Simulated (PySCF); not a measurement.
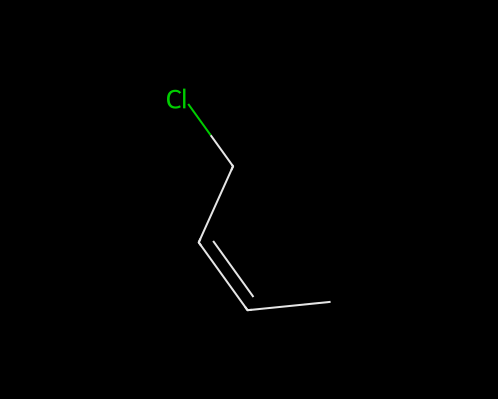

Structural formula above. Computed geometry: PBE0-D3(BJ)/def2-SVP optimisation. No frequency run is at hand to confirm it as a minimum.

Describe the 3D structure.

Formula C4H7Cl. SMILES: `C/C=C\CCl`. It has no ring. Among its groups: alkene, C–Cl bond. The point group is C1. Coordination: 2 C tetrahedral; 2 C trigonal planar.

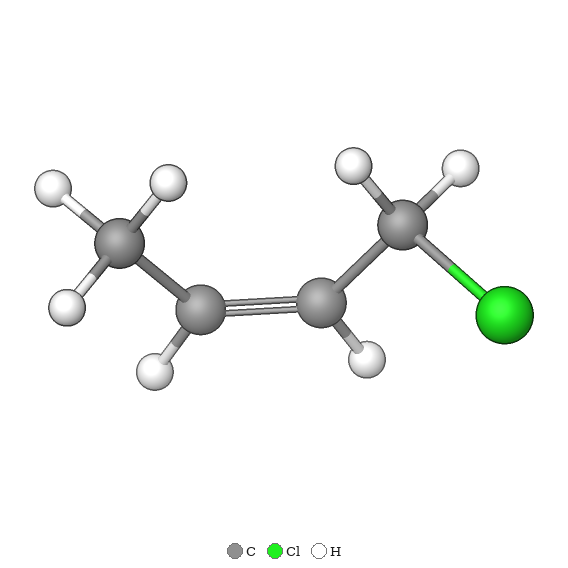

Cost: the PBE0-D3(BJ)/def2-SVP geometry optimisation behind this (12 atoms in its input) needed 42 s (wall time) on one thread (processor not recorded).
